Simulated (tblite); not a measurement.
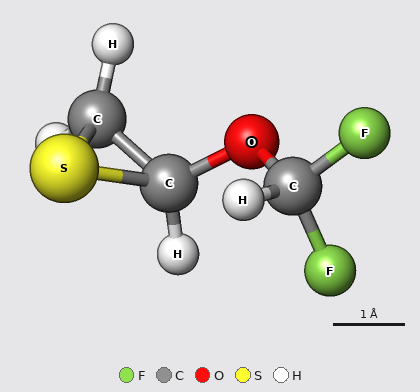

**Figure 1.** The input geometry (ball-and-stick view, seen at a tilt). Bond lengths as drawn: C–C 1.48 Å, C–F 1.33 to 1.36 Å, C–H 1.08 to 1.11 Å, C–O 1.36 to 1.39 Å and C–S 1.80 to 1.81 Å.

Molecular dynamics of C3H4F2OS (part 1 of 2)

- system: C3H4F2OS
- method: GFN2-xTB Langevin dynamics, gas phase (tblite 0.8.0)

**The program's output**
```
t/fs     T/K      E/eV
    0.0   350.9   -686.30999
   25.0   188.1   -685.97760
   50.0   283.6   -685.89790
   75.0   292.8   -685.96700
  100.0   207.5   -685.95185
  125.0   309.3   -686.07757
  150.0   324.9   -685.89883
  175.0   365.4   -685.91582
  200.0   427.1   -685.98940
  225.0   312.8   -685.79313
  250.0   445.8   -686.03238
  275.0   388.5   -686.01755
  300.0   337.6   -685.91020
  325.0   313.0   -685.95117
  350.0   351.0   -686.02108
  375.0   406.5   -685.78830
  400.0   571.3   -685.77877
  425.0   546.9   -685.59499
  450.0   692.5   -685.82846
  475.0   492.6   -685.65669
  500.0   538.6   -685.40121
  525.0   471.4   -685.61159
  550.0   415.4   -685.72627
  575.0   391.6   -685.85705
  600.0   396.7   -686.00358
  625.0   367.1   -686.00897
  650.0   397.0   -685.96224
  675.0   285.0   -685.64671
  700.0   427.0   -685.81676
  725.0   276.2   -685.73121
  750.0   441.5   -685.95230
  775.0   501.7   -685.92587
  800.0   488.3   -685.88227
  825.0   382.7   -685.67810
  850.0   507.9   -685.92175
  875.0   354.1   -685.79727
  900.0   221.2   -685.81732
  925.0   317.9   -685.94391
  950.0   355.6   -686.06659
  975.0   420.5   -685.96188
 1000.0   417.4   -685.86339
```

**Trajectory as extended XYZ (Å, eV, eV/Å), 41 frames, from step=0 to step=40**
```
11
Properties=species:S:1:pos:R:3:forces:R:3 step=0 time_fs=0.0 energy=-686.30999 temperature=350.9
F     2.4381   -0.0429   -0.5740   -0.0015  -0.0013  -0.0002
C     1.5945    0.1330    0.4739    0.0009  -0.0017  -0.0007
F     2.2050    0.9611    1.3207   -0.0009   0.0007   0.0014
O     0.4316    0.7125    0.0755   -0.0002  -0.0015   0.0001
C    -0.3925   -0.1016   -0.6883    0.0015  -0.0040  -0.0018
C    -1.8483    0.1198   -0.5570    0.0001  -0.0034   0.0022
S    -1.2722   -1.4245    0.1709    0.0004   0.0014  -0.0063
H     1.4561   -0.8543    0.9576    0.0010   0.0036  -0.0009
H     0.0300   -0.3873   -1.6492   -0.0014   0.0020   0.0049
H    -2.4684    0.0209   -1.4370    0.0002  -0.0017   0.0016
H    -2.1684    0.8658    0.1569   -0.0001   0.0059  -0.0003
11
Properties=species:S:1:pos:R:3:forces:R:3 step=1 time_fs=25.0 energy=-685.97760 temperature=188.1
F     2.4163   -0.0575   -0.5927   -0.0487  -0.0864   0.5426
C     1.6626    0.1450    0.5258   -1.5485  -2.1207  -0.2633
F     2.2445    1.0121    1.2883    0.8297   0.7765   0.6089
O     0.4423    0.6476    0.1926   -0.9595   1.0812   0.4103
C    -0.4354   -0.0704   -0.5884    0.8585  -1.4948  -1.3280
C    -1.9167    0.0980   -0.5368    0.8048   0.6113  -0.1648
S    -1.3981   -1.5021    0.1214    0.3324   0.8951  -0.2031
H     1.4798   -0.8439    1.1080    0.8042   0.7828  -0.7965
H     0.1250   -0.3447   -1.5402   -1.1443   0.0723   0.7328
H    -2.4827    0.1225   -1.4689    0.2637  -0.2452   0.1840
H    -2.2234    0.8782    0.1493   -0.1924  -0.2720   0.2772
11
Properties=species:S:1:pos:R:3:forces:R:3 step=2 time_fs=50.0 energy=-685.89790 temperature=283.6
F     2.4012   -0.1159   -0.5284   -1.3080  -0.0817   1.1303
C     1.6026    0.0903    0.6177   -1.6692  -1.2667  -1.5239
F     2.2032    1.0206    1.2594    0.6134   1.1126   1.0497
O     0.2812    0.5403    0.3124    2.4282   0.5310   1.1506
C    -0.4525   -0.1806   -0.5601   -1.0141   0.3699  -0.6670
C    -1.9304    0.1265   -0.4812    0.0623   0.0183   0.1570
S    -1.4378   -1.5488    0.0722   -0.2161   0.5053  -0.2506
H     1.4953   -0.8597    1.2227    0.5814   0.4500  -0.5988
H     0.0901   -0.2527   -1.5085   -0.5810  -0.4811  -0.1289
H    -2.5077    0.1871   -1.4134    0.3539  -0.2265   0.4092
H    -2.3229    0.8388    0.2985    0.7493  -0.9312  -0.7276
11
Properties=species:S:1:pos:R:3:forces:R:3 step=3 time_fs=75.0 energy=-685.96700 temperature=292.8
F     2.2307   -0.2147   -0.4512    0.4864  -0.3920  -0.3530
C     1.5352   -0.0237    0.6669   -0.5335   1.0331   0.0694
F     2.1205    1.0502    1.2766   -0.2502  -1.0501   0.0208
O     0.2665    0.3942    0.3667    0.6235   0.8345   0.7992
C    -0.4485   -0.2419   -0.6075   -2.0284   0.3919   2.0219
C    -1.9082    0.0844   -0.4482   -0.1906  -0.7143  -0.0504
S    -1.4658   -1.6007    0.0519    0.1359  -0.1098  -0.5644
H     1.5190   -0.9436    1.2822    0.4583   0.2388   0.0969
H     0.0633   -0.3162   -1.5069    0.4016  -0.4100  -1.6808
H    -2.5860    0.1779   -1.2823    0.2553  -0.1830  -0.3926
H    -2.3078    0.6213    0.4028    0.6416   0.3609   0.0331
11
Properties=species:S:1:pos:R:3:forces:R:3 step=4 time_fs=100.0 energy=-685.95185 temperature=207.5
F     2.1661   -0.3835   -0.4565    0.7154   0.3848  -0.2158
C     1.5465   -0.0539    0.6622   -1.3104   1.2838   1.3952
F     2.0842    1.0291    1.3243    0.6351  -1.2045  -0.7220
O     0.2790    0.4374    0.4213    0.1274  -1.1444  -0.4661
C    -0.4527   -0.3154   -0.4957   -0.5147   0.8340  -0.8026
C    -1.8985    0.0317   -0.4614    0.5043  -1.6651  -0.8376
S    -1.5072   -1.6872    0.0241    0.2202   0.5999   0.2044
H     1.5413   -0.9388    1.3285    0.1961   0.1471   0.0604
H     0.0434   -0.4062   -1.4800   -0.2353  -0.2025   0.5174
H    -2.5256    0.0831   -1.3218    0.0690  -0.0137  -0.7723
H    -2.2150    0.6904    0.2681   -0.4069   0.9807   1.6389
11
Properties=species:S:1:pos:R:3:forces:R:3 step=5 time_fs=125.0 energy=-686.07757 temperature=309.3
F     2.2280   -0.4259   -0.3723   -0.7615  -0.3250   0.3076
C     1.4601   -0.1136    0.7202   -0.1373   1.0646  -0.8298
F     2.1500    0.8912    1.2644   -0.1786  -0.0361   0.5338
O     0.2164    0.4270    0.3622    1.1613  -1.0678  -0.1604
C    -0.5199   -0.3167   -0.5488    0.4092  -0.5038  -0.5485
C    -1.9563   -0.0339   -0.5595   -1.3778   1.1223  -1.1919
S    -1.5856   -1.6644    0.0653    0.0574   0.1461   0.3312
H     1.4222   -0.9768    1.4097   -0.0679   0.0760  -0.2158
H    -0.0213   -0.6350   -1.4934   -0.0922   0.5128   0.7438
H    -2.5144    0.0073   -1.5551    0.8285  -0.1397   1.3127
H    -2.2920    0.7714    0.1277    0.1587  -0.8494  -0.2828
11
Properties=species:S:1:pos:R:3:forces:R:3 step=6 time_fs=150.0 energy=-685.89883 temperature=324.9
F     2.2235   -0.5436   -0.3509   -1.2140  -0.0102   0.7446
C     1.3880   -0.1442    0.7295    0.5129  -1.4067  -1.0970
F     2.1407    0.7278    1.3270    0.1828   1.6499   0.5944
O     0.1993    0.3559    0.3084    0.3732   0.4812  -0.3766
C    -0.5724   -0.3932   -0.5945    1.7917  -0.2312   0.6557
C    -1.9683   -0.0955   -0.7181   -1.8477   1.6007   1.4053
S    -1.6058   -1.6399    0.1319   -0.9258  -0.6274   0.2566
H     1.3196   -0.9746    1.4583   -0.2705  -0.5155  -0.4805
H    -0.0518   -0.8558   -1.4076    0.5981   0.3390  -0.5890
H    -2.5085   -0.0331   -1.6371    0.0785  -0.5373  -0.6075
H    -2.4078    0.6780   -0.0235    0.7205  -0.7425  -0.5060
11
Properties=species:S:1:pos:R:3:forces:R:3 step=7 time_fs=175.0 energy=-685.91582 temperature=365.4
F     2.1342   -0.6878   -0.3904    0.3413   0.4807   0.4654
C     1.3890   -0.2206    0.6614    1.1572  -0.7472   0.8947
F     2.0079    0.6939    1.3992    1.2823   0.6007  -0.1773
O     0.3049    0.3641    0.2539   -2.6917  -0.0290  -1.7847
C    -0.4904   -0.4634   -0.5868    0.3111   0.2318   0.7476
C    -1.9042   -0.1697   -0.6475   -1.0419   0.1831  -0.5320
S    -1.6295   -1.6549    0.2681    1.0715  -0.2329  -0.0285
H     1.2686   -1.0413    1.3640   -0.2974  -1.0374   0.0770
H    -0.0301   -0.7411   -1.5272    0.3372  -0.3780   0.2451
H    -2.4092   -0.3344   -1.5727   -0.2106  -0.0590  -0.6970
H    -2.3240    0.6341   -0.1182   -0.2591   0.9873   0.7896
11
Properties=species:S:1:pos:R:3:forces:R:3 step=8 time_fs=200.0 energy=-685.98940 temperature=427.1
F     2.0350   -0.7214   -0.3885    1.5724  -0.6524  -0.8696
C     1.3311   -0.2809    0.6112    0.3752   0.8774   2.6973
F     2.0789    0.6129    1.3798   -0.3990  -0.4130  -1.1952
O     0.2592    0.3521    0.1372   -1.4778  -0.4365  -0.3100
C    -0.5917   -0.5735   -0.5398    1.2636   0.4455  -0.9297
C    -2.0034   -0.1959   -0.6231   -0.5485  -0.5172  -0.1215
S    -1.6027   -1.6900    0.3707   -0.7139   0.3306   0.5020
H     1.1568   -1.0780    1.3753   -0.3077  -0.2359  -0.5943
H    -0.1005   -1.1021   -1.3866   -0.1419   0.6576   0.3696
H    -2.6009   -0.4227   -1.5173    0.4453   0.2020   0.3945
H    -2.2848    0.7020   -0.0834   -0.0677  -0.2582   0.0569
11
Properties=species:S:1:pos:R:3:forces:R:3 step=9 time_fs=225.0 energy=-685.79313 temperature=312.8
F     2.1487   -0.8687   -0.3904   -1.5363   0.0791   0.3392
C     1.2998   -0.3422    0.5651    1.3246   0.4762   1.6633
F     2.1161    0.5806    1.1367   -0.2928  -0.1581   0.2182
O     0.2016    0.3634    0.1648    0.2180  -1.8060  -1.3943
C    -0.6379   -0.4799   -0.5753    0.0470  -1.1279   0.4699
C    -2.0979   -0.3178   -0.5469   -0.6565   1.6487   0.1965
S    -1.6343   -1.6777    0.4993    0.5658   0.0111  -0.4533
H     1.0806   -1.1355    1.4032    0.2141   0.7902  -1.5214
H    -0.2257   -1.0715   -1.4534   -0.0869   1.0714   1.0996
H    -2.5385   -0.5285   -1.5171   -0.4426  -0.0529   0.3164
H    -2.5539    0.5388    0.0407    0.6457  -0.9318  -0.9341
11
Properties=species:S:1:pos:R:3:forces:R:3 step=10 time_fs=250.0 energy=-686.03238 temperature=445.8
F     2.1070   -0.9473   -0.4614   -0.7715   0.5172   1.3677
C     1.3602   -0.3501    0.5864    1.0489   0.1927  -0.1985
F     2.1390    0.6627    1.0746   -0.6125  -0.7083  -0.6118
O     0.2330    0.2080    0.0715   -0.1460  -0.5732   0.1047
C    -0.7064   -0.6875   -0.5057    0.1162   1.1102  -0.1219
C    -2.1715   -0.3174   -0.5586    1.0281  -0.7698   0.3830
S    -1.6605   -1.6620    0.5950   -0.9069  -0.0163  -0.0045
H     1.2913   -1.0842    1.4605   -0.3101   0.3698  -1.1698
H    -0.3446   -1.1850   -1.3947    0.3542  -0.1368  -0.0890
H    -2.6801   -0.6509   -1.4597   -0.0318   0.0484   0.2730
H    -2.5608    0.5783   -0.1004    0.2314  -0.0338   0.0671
11
Properties=species:S:1:pos:R:3:forces:R:3 step=11 time_fs=275.0 energy=-686.01755 temperature=388.5
F     2.0871   -0.9416   -0.4397    1.0393  -0.4464  -0.6870
C     1.3975   -0.3691    0.5233   -1.7005   0.1479   0.3792
F     2.0698    0.6262    1.0473    0.7264   0.4521   0.2450
O     0.2415    0.1701   -0.0114    0.0874  -0.4373   0.3002
C    -0.5919   -0.7955   -0.5370   -1.9840   0.7006   1.0588
C    -2.0165   -0.3672   -0.5450   -0.2441  -0.8643   0.1225
S    -1.7753   -1.6890    0.6803    1.3287   0.6025  -0.8731
H     1.1590   -1.1257    1.2975    0.1618  -0.0338   0.0693
H    -0.1808   -1.3147   -1.3560    0.2821  -0.9658  -0.5869
H    -2.7608   -0.6545   -1.2779    0.4452   0.0456  -0.3347
H    -2.1991    0.5744   -0.0961   -0.1424   0.7990   0.3068
11
Properties=species:S:1:pos:R:3:forces:R:3 step=12 time_fs=300.0 energy=-685.91020 temperature=337.6
F     2.2132   -1.0171   -0.3181   -0.2501  -0.4365  -0.8159
C     1.3657   -0.4212    0.5305   -0.2293   0.6841  -0.2154
F     2.0843    0.5528    1.0275    0.2470   1.2068   0.5660
O     0.2035    0.0783   -0.0465    2.7397   0.6525   0.8268
C    -0.5803   -0.9330   -0.4078   -1.2822  -1.3338  -1.5727
C    -1.9700   -0.4491   -0.6008   -0.3919  -1.1438  -0.6300
S    -1.7443   -1.6272    0.7499   -0.4970  -0.0258   0.5923
H     1.1351   -1.1161    1.3150   -0.2646  -0.8261   0.7956
H    -0.0840   -1.7227   -0.9858   -0.3135   0.3058  -0.2665
H    -2.6673   -0.7109   -1.4219    0.7846   0.0404   0.6175
H    -1.9986    0.5439   -0.2343   -0.5426   0.8764   0.1023
11
Properties=species:S:1:pos:R:3:forces:R:3 step=13 time_fs=325.0 energy=-685.95117 temperature=313.0
F     2.2547   -1.1942   -0.2770   -0.2271   0.7897   1.0108
C     1.4610   -0.4746    0.6372    0.1618  -0.1450  -1.5146
F     2.0952    0.6286    1.0513    0.0427  -0.4491  -0.5365
O     0.3390   -0.0955   -0.0102   -0.0275   2.2757  -0.1940
C    -0.6157   -0.9572   -0.4396    0.1484  -2.0637  -0.2140
C    -2.0559   -0.6240   -0.6594    1.0610   0.7218   0.6058
S    -1.7381   -1.5198    0.9034   -0.1682   0.0103  -0.9134
H     1.2917   -1.0963    1.4859   -0.1056  -0.9500   0.9374
H    -0.1557   -1.7485   -1.1102   -0.7118   0.4829   0.7575
H    -2.5023   -1.1939   -1.4497   -0.3240  -0.1601  -0.0863
H    -2.3785    0.4221   -0.5901    0.1502  -0.5127   0.1473
11
Properties=species:S:1:pos:R:3:forces:R:3 step=14 time_fs=350.0 energy=-686.02108 temperature=351.0
F     2.2597   -1.2327   -0.2475   -0.4579   0.3257   0.6126
C     1.4269   -0.5005    0.6169    0.9251  -0.0273  -1.0672
F     2.1387    0.5356    0.9980    0.5156   0.4225   0.3491
O     0.3672   -0.0493   -0.0494   -1.5916  -0.6028  -0.3192
C    -0.5402   -1.1442   -0.2763   -0.2489   1.5193  -0.4739
C    -1.9755   -0.8714   -0.6583   -0.0111   0.8636  -0.2245
S    -1.7464   -1.4994    0.9772    0.2397  -0.6528   0.8343
H     1.1927   -1.1411    1.4532   -0.0106  -0.5019   0.6456
H     0.0472   -1.9018   -0.7591   -0.3449  -0.7680  -0.1412
H    -2.4713   -1.5569   -1.3541    0.2994   0.3575   0.1613
H    -2.3879    0.1695   -0.6284    0.6852  -0.9358  -0.3769
11
Properties=species:S:1:pos:R:3:forces:R:3 step=15 time_fs=375.0 energy=-685.78830 temperature=406.5
F     2.1903   -1.1821   -0.1815    1.4528  -1.5410  -0.9139
C     1.4627   -0.4875    0.6397   -1.7917   0.3606   0.3997
F     2.2359    0.5179    1.0120   -0.4871   0.8229  -0.0733
O     0.2864   -0.1767   -0.0803    1.0417   0.3563   0.8500
C    -0.4759   -1.3350   -0.2100   -0.5857   0.8747   0.0245
C    -1.8432   -1.0343   -0.7130    0.9911  -2.7306   2.2744
S    -1.7070   -1.5248    1.1379    0.1937   0.2323  -1.5391
H     1.1810   -1.0540    1.5563    0.2316  -0.1003  -0.1502
H     0.1354   -2.1765   -0.5108   -0.3797  -0.3436  -0.0390
H    -2.4032   -1.7997   -1.2050   -0.0564  -0.0610  -0.4316
H    -2.0678   -0.0444   -0.8162   -0.6103   2.1297  -0.4016
11
Properties=species:S:1:pos:R:3:forces:R:3 step=16 time_fs=400.0 energy=-685.77877 temperature=571.3
F     2.3051   -1.3304   -0.1755    0.5526   0.2702   0.3994
C     1.5980   -0.5635    0.6542   -2.0600   0.9683   0.3164
F     2.1798    0.6123    0.9421    0.2597  -0.7889  -0.4670
O     0.3842   -0.2264   -0.0294    1.7666   0.8426   0.4587
C    -0.4115   -1.3012   -0.1412   -0.7226  -1.7138   0.2122
C    -1.8879   -1.3108   -0.4876    1.3777   0.3793  -1.6454
S    -1.5843   -1.5112    1.1945   -0.3099  -0.6393   2.2810
H     1.3909   -1.0865    1.6517    0.2521   0.2359  -1.0462
H     0.1678   -2.2262   -0.3073   -0.4517   0.1823  -0.2885
H    -2.1202   -2.2257   -1.0447   -0.4736   0.6220   0.0643
H    -2.2917   -0.3396   -0.7569   -0.1909  -0.3587  -0.2848
11
Properties=species:S:1:pos:R:3:forces:R:3 step=17 time_fs=425.0 energy=-685.59499 temperature=546.9
F     2.5168   -1.3788   -0.1365   -1.4525   1.4618   1.5223
C     1.6018   -0.5555    0.6436   -0.8997  -0.8554  -0.7303
F     2.1249    0.6358    0.8288    0.6551  -0.4017   0.2294
O     0.4370   -0.3287   -0.1016    1.2227  -0.2035   1.1017
C    -0.3844   -1.4282   -0.0201    0.4992  -0.5017  -0.6251
C    -1.7993   -1.2985   -0.4003    0.2306   2.4829   0.4876
S    -1.5395   -1.5518    1.4036    0.4017  -0.0169  -1.1373
H     1.3250   -1.1180    1.6441    0.9311   0.8528  -1.5016
H     0.2249   -2.2919   -0.4062   -1.0041   0.1189   0.7486
H    -2.0803   -2.1742   -0.8907   -1.2041  -0.8183  -0.7689
H    -2.1847   -0.2483   -0.7408    0.6200  -2.1189   0.6735
11
Properties=species:S:1:pos:R:3:forces:R:3 step=18 time_fs=450.0 energy=-685.82846 temperature=692.5
F     2.5685   -1.2446   -0.0483    1.0523  -1.4284  -0.7079
C     1.6193   -0.5550    0.5683    0.8465  -1.0212   2.4937
F     2.2571    0.6315    0.7001   -1.3770   0.1790   0.1980
O     0.5014   -0.6008   -0.1174   -1.8235   0.2555  -0.7745
C    -0.3942   -1.7122    0.1207    0.8593   1.0250  -0.7814
C    -1.7789   -1.3699   -0.2368   -1.0770  -0.1879  -0.2181
S    -1.4973   -1.5724    1.5199    0.3763  -0.5329   0.2961
H     1.4409   -1.0772    1.6095    0.6125   1.0379  -0.9452
H     0.0335   -2.6538   -0.2342   -0.0854   0.1101   0.5223
H    -2.4553   -2.0958   -0.7397    0.6619   0.5667   0.4219
H    -1.9721   -0.3234   -0.4191   -0.0461  -0.0038  -0.5049
11
Properties=species:S:1:pos:R:3:forces:R:3 step=19 time_fs=475.0 energy=-685.65669 temperature=492.6
F     2.7698   -1.2882   -0.0335    1.2239  -0.5791  -1.3709
C     1.8209   -0.6163    0.5485   -2.6412  -0.7192   0.6700
F     2.1636    0.6690    0.5809   -0.1261  -0.3643   0.2405
O     0.5835   -0.7141   -0.1122   -0.0969   1.1861  -1.1053
C    -0.3815   -1.6754    0.0889    0.6240  -0.8548   1.9010
C    -1.8370   -1.4804   -0.1194    0.9240  -1.8476   0.5824
S    -1.4594   -1.5950    1.6380    0.2700   0.4720  -0.1645
H     1.6781   -1.1513    1.5010    0.1966   0.7612   0.9012
H     0.0363   -2.6623    0.2037    0.0487  -0.4898  -0.6687
H    -2.4854   -2.2963   -0.4519    0.4808   0.3117  -0.2127
H    -2.0234   -0.5289   -0.4435   -0.9037   2.1236  -0.7730
11
Properties=species:S:1:pos:R:3:forces:R:3 step=20 time_fs=500.0 energy=-685.40121 temperature=538.6
F     2.8975   -1.3609    0.0298   -1.1505   0.9782  -0.0460
C     1.8396   -0.6278    0.5820   -1.5849  -1.7503  -3.5053
F     2.0682    0.6243    0.5049    1.0609   1.4962   0.3206
O     0.5833   -0.7810   -0.1325    2.1650   1.4052  -0.3447
C    -0.3160   -1.6774    0.2681    0.4824  -1.3696   0.1140
C    -1.7198   -1.5789   -0.0842   -0.1338   3.4309   0.0356
S    -1.4068   -1.5693    1.6713   -0.2807   0.7809   1.3100
H     1.6744   -1.0929    1.4745   -0.0625  -0.6080   3.2903
H     0.0203   -2.6855    0.2572    0.7916  -1.0629  -0.2408
H    -2.1546   -2.4549   -0.3439   -1.5369  -2.0896  -1.2571
H    -2.0783   -0.5939   -0.4924    0.2494  -1.2110   0.3235
11
Properties=species:S:1:pos:R:3:forces:R:3 step=21 time_fs=525.0 energy=-685.61159 temperature=471.4
F     2.7807   -1.3775    0.0838   -0.4411   0.1828   0.7590
C     1.7142   -0.6126    0.6384    0.2751  -2.2804  -4.3578
F     2.1203    0.5838    0.4538    0.1113   1.8495   0.4559
O     0.6245   -0.9050   -0.1956    0.3277  -0.6359   2.1715
C    -0.1775   -1.9398    0.3827   -1.3269   1.6081  -1.1226
C    -1.5915   -1.6638   -0.0047   -0.3820   0.3555  -0.9740
S    -1.3567   -1.4700    1.7434    1.0630  -0.5188  -0.3351
H     1.5377   -1.0020    1.5820    0.0104  -0.0743   2.3420
H     0.1392   -2.9524    0.2258    0.5501  -0.1620   0.5149
H    -2.2082   -2.4734   -0.4094    0.0884   0.3651   0.3837
H    -1.6785   -0.6885   -0.5208   -0.2760  -0.6896   0.1625
```

Cost: the tblite run behind this (11 atoms in its input) took 20 s of wall time on one thread of AMD EPYC, with a peak memory of 0.18 GiB. The host was shared with other jobs, which can slow a run.
